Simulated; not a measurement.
## Run report: BN, single-point calculation

- system: BN (F-43m, 2 atoms in the cell)
- method: DFT, r2SCAN, all-electron LAPW

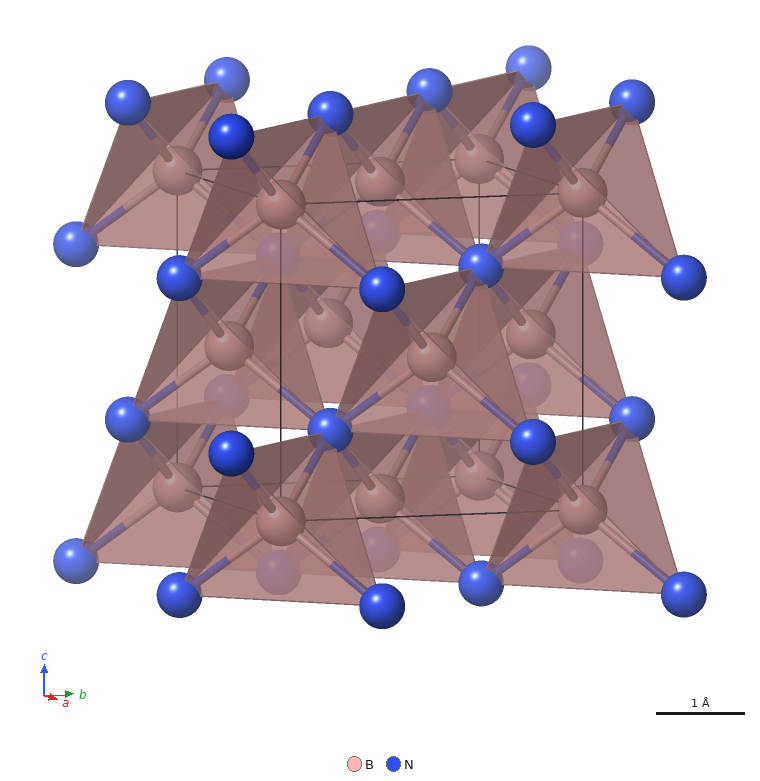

**Figure 1.** The structure as given in the input (polyhedral view of the cell 4 times as large as that of the calculation, set on its symmetry axes, seen slightly off an axis; polyhedra are completed across the faces of the cell).

What the run reported:

| quantity | value |
| --- | --- |
| outcome | refused by the program |
| space group (tolerance 0.01 Å) | F-43m (216) |
| hardware | 1 CPU thread, shared host |

What went wrong:

This input holds a deliberate fault: too few bands (`scf.n_extra_bands` and `scf.occupations`). Smearing needs empty bands above the Fermi level. The program refused the input: “inconsistent input (scf.n_extra_bands, scf.occupations.method): n_bands = 6 leaves no empty band above the 6 bands per channel that the deck's 12 electrons occupy, and the occupations search for the Fermi level (a smearing at a finite width, or tetrahedra): a level found among occupied bands alone can fill a metal as an insulator …”

Input:
```yaml
crystal:
  lattice:
    - [0.0, 1.8123531715, 1.8123531715]
    - [1.8123531715, 0.0, 1.8123531715]
    - [1.8123531715, 1.8123531715, 0.0]
  atoms:
    - { symbol: B, position: [0.0, 0.0, 0.0] }
    - { symbol: "N", position: [0.25, 0.25, 0.25] }
kpoints:
  mp_grid: { grid: [16, 16, 16] }
  band_path:
    path:
      - [0.0, 0.0, 0.0]
      - [-0.5, -0.5, 0.0]
      - [-0.375, -0.375, 0.25]
      - [-0.375, 0.0, 0.375]
      - [0.0, 0.0, 0.0]
      - [0.0, 0.0, 0.5]
      - [-0.5, -0.25, 0.25]
      - [-0.5, -0.5, 0.0]
    npoints: 5
scf:
  occupations: { method: fermi_dirac, width: 0.3 }
  n_extra_bands: 0
  max_iter: 100
hamiltonian:
  xc: r2scan
  pseudopotentials: { kind: all_electron, lapw: { basis_error: 0.00025 } }
output:
  forces: true
  stress: true
  eigenvalues: true
```

Run as:
```bash
dft run input.yaml --threads 1 --pin off --max-ram 2048MiB --backend cpu --events-out ev --progress --plain --runs-dir out
```

Output:
```
Error: inconsistent input (scf.n_extra_bands, scf.occupations.method): n_bands = 6 leaves no empty band above the 6 bands per channel that the deck's 12 electrons occupy, and the occupations search for the Fermi level (a smearing at a finite width, or tetrahedra): a level found among occupied bands alone can fill a metal as an insulator; raise scf.n_extra_bands until at least 7 bands are solved (omitted, it auto-derives to 10) (see scf.n_extra_bands in the input reference)
```

Timing: the run behind this (2 atoms in its input) lasted 0.23 s of wall time on one thread (processor not recorded). The program was a development build.
